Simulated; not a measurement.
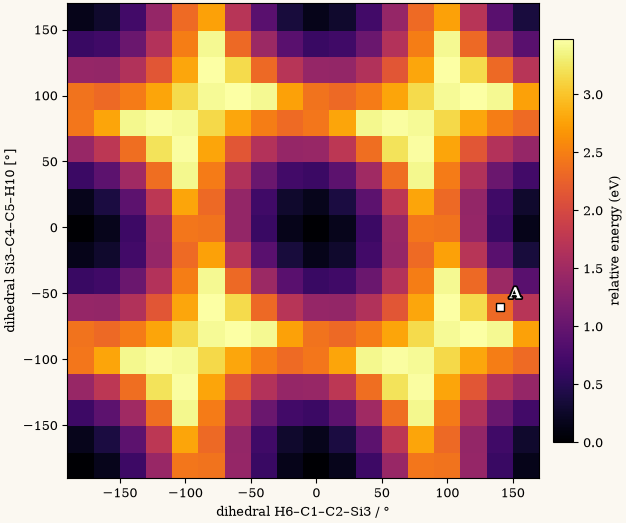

C₄H₆Si, SMILES C=C1[SiH2]C1=C. 
- First axis: dihedral H6–C1–C2–Si3. Second axis: dihedral Si3–C4–C5–H10.
- Nothing is relaxed (all other coordinates rigid).
- The scan uses an 18 × 18 grid.
- Energies are in eV, from the lowest grid point.
- Energies and slopes of some neighbouring points disagree (a jump in structure or state, or too coarse a mesh). The dihedral twists a double bond; near 90° a spin-restricted reference is unreliable.
- Theory: RKS r2SCAN0-D4/def2-SVP.

The picture shows one coloured cell a grid point, the point A.

Q: Is A at rest? If not, where is it pushed?

A: A, at dihedral H6–C1–C2–Si3 = 140°, dihedral Si3–C4–C5–H10 = −60°, is not a stationary point. The computed force is 0.037 eV for each degree towards larger values of dihedral H6–C1–C2–Si3 and 0.048 eV for each degree towards larger values of dihedral Si3–C4–C5–H10.

The run behind this (11 atoms in its input) took 27 min of wall time on one thread of Intel Xeon Platinum 8488C (Sapphire Rapids). The host was shared, so the time is rough. The program was a development build.
